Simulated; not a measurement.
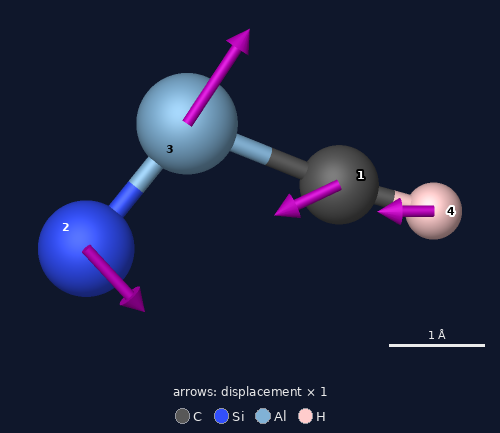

A relaxation of CHAlSi. The starting structure is drawn; purple arrows show the displacements, at their true length. The two geometries are superimposed by the best rigid fit.

Style: ball-and-stick. Shown at a tilt.

Method: RKS PBE-D4/def2-SVP.

The input:
```yaml
crystal:
  periodic: [false, false, false]
  atoms:
    - {symbol: C, position_ang: [-0.259196, 0.219887, -0.631628]}
    - {symbol: Si, position_ang: [0.741677, -0.868676, 1.726153]}
    - {symbol: Al, position_ang: [0.297250, 0.598364, 1.012938]}
    - {symbol: H, position_ang: [-0.609733, 0.105771, -1.625460]}
basis:
  gaussian: {orbitals: def2-SVP}
hamiltonian: {xc: pbe, dispersion: d4}
relax: {f_tol: 0.03, max_steps: 250}
```

Command:
```bash
dft run in.yaml --threads 2 --pin off --events-out ev --progress --plain --max-ram 4352MiB
```

Q: What happened in the run?

A: Al3 moves most after the best rigid fit: 1.20 Å. By element the largest moves are Al 1.20 Å, Si 0.94 Å, C 0.77 Å, H 0.61 Å. Near-neighbour distances that change, for instance: Si2–Al3 1.691 → 3.191 Å, C1–Si2 2.783 → 1.701 Å, C1–Al3 1.777 → 2.014 Å, C1–H4 1.060 → 1.109 Å. New bonds form, among them: C1–Si2 (2.78 → 1.70 Å). Bonds break, among them: Si2–Al3 (1.69 → 3.19 Å). Bond angles that change, for instance: Al3–C1–H4 173.8° → 97.0°. After 15 geometry steps the energy has fallen by 7.982 eV. Largest force component: 20 eV/Å at the start, 0.03 eV/Å at the end. The run took 15 s on 2 threads of Arm Neoverse V1 (shared host).
